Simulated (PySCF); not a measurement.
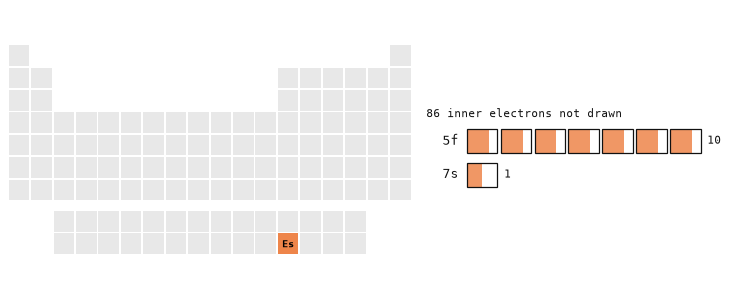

Figure 1. Left, the place of einsteinium in the periodic table; right, the outer shells of the nominal configuration: a box for each of the 2l + 1 orbitals, shaded by the share of the shell that is filled, with the electron count at the right.

# Run report: Es²⁺, atomic calculation

- system: Es²⁺, configuration 1s2 2s2 2p6 3s2 3p6 3d10 4s2 4p6 4d10 4f14 5s2 5p6 5d10 5f10 6s2 6p6 7s1, multiplicity 6.
- method: unrestricted M06-L, cc-pVDZ-X2C, spin-free X2C-1e, Gaussian nucleus (PySCF)

Results in brief:

```
      quantity                      value
       outcome                  converged
  total energy        −33825.7744 hartree
          ⟨S²⟩                      8.752
          ⟨L²⟩                      34.01
SCF iterations                          7
      hardware  1 CPU thread, shared host
      CPU time    6.7 s (integrals apart)
```

Remarks:

This is not the ground configuration of the species. ⟨L²⟩ departs from that of the intended term, so the determinant mixes terms.

Input:
```python
from pyscf import gto, scf, dft, mp, cc
import basis_set_exchange as bse
mol = gto.M(atom="Es 0 0 0", charge=2, spin=5, symmetry="D2h",
            basis=gto.basis.parse(bse.get_basis("cc-pVDZ-X2C", elements=["Es"], fmt="nwchem")),
            nucmod="G")
mf = dft.UKS(mol, xc="M06L").sfx2c1e()
mf.irrep_nelec = {'Ag': (13, 12), 'B1g': (3, 3), 'B2g': (3, 3), 'B3g': (3, 3), 'Au': (2, 1), 'B1u': (9, 7), 'B2u': (9, 9), 'B3u': (9, 8)}
mf.kernel()
```

The script is an equivalent of what the driver set up; the driver started from orbitals of its own, so the log can be shorter than this script's would be, and it computed the properties (radii, ⟨L²⟩, response) afterwards. It held the occupations shell by shell, which the script's counts by irreducible representation don't always enforce.

Log (extracts):
```
damping factor = 0
level_shift factor = 0
DIIS = <class 'pyscf.scf.diis.CDIIS'>
diis_start_cycle = 1
diis_space = 10
diis_damp = 0
SCF conv_tol = 1e-09
SCF conv_tol_grad = None
number electrons alpha = 51  beta = 46
XC functionals = M06L
    Y. Zhao and D. G. Truhlar.,  J. Chem. Phys. 125, 194101 (2006)
    Y. Zhao and D. G. Truhlar.,  J. Chem. Phys. 125, 194101 (2006)
    Y. Zhao and D. G. Truhlar.,  Theor. Chem. Acc. 120, 215 (2008)
cycle= 1 E= -33825.774321454  delta_E= -0.0158  |g|= 0.019  |ddm|= 0.224
cycle= 2 E= -33825.7743750016  delta_E= -5.35e-05  |g|= 0.0095  |ddm|= 0.0928
cycle= 3 E= -33825.7743820273  delta_E= -7.03e-06  |g|= 0.00762  |ddm|= 0.0137
cycle= 4 E= -33825.7743900178  delta_E= -7.99e-06  |g|= 0.000306  |ddm|= 0.00513
cycle= 5 E= -33825.7743900542  delta_E= -3.64e-08  |g|= 4.14e-05  |ddm|= 0.00175
cycle= 6 E= -33825.7743900554  delta_E= -1.2e-09  |g|= 1.08e-05  |ddm|= 0.00034
cycle= 7 E= -33825.7743900555  delta_E= -5.09e-11  |g|= 1.99e-06  |ddm|= 4.88e-05
converged SCF energy = -33825.7743900555  <S^2> = 8.7516704  2S+1 = 6.0005568
```

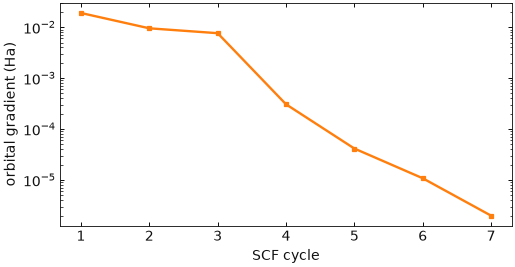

Figure 2. Convergence: orbital gradient against the SCF cycle. The residual falls at every step. It goes from 0.019 to 2.0×10⁻⁶ in 7 steps.

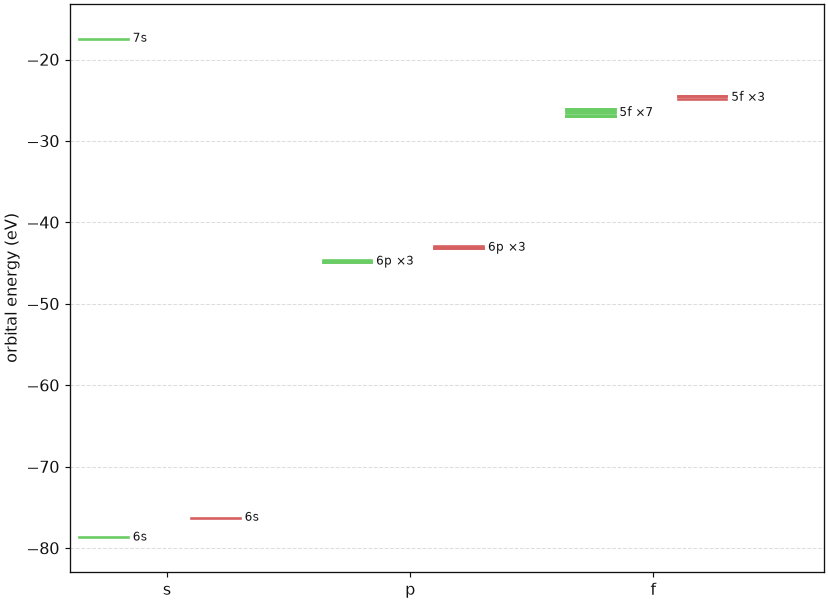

Figure 3. Orbital energies of the mean field, from the top down to −78.7 eV, by angular momentum, α spin at the left of each column and β at the right; ×n counts the orbitals under one label. Empty levels that the record names by l alone aren't drawn. The highest filled orbital is 7s α at −17.4 eV, the lowest empty one f β at −22.3 eV.
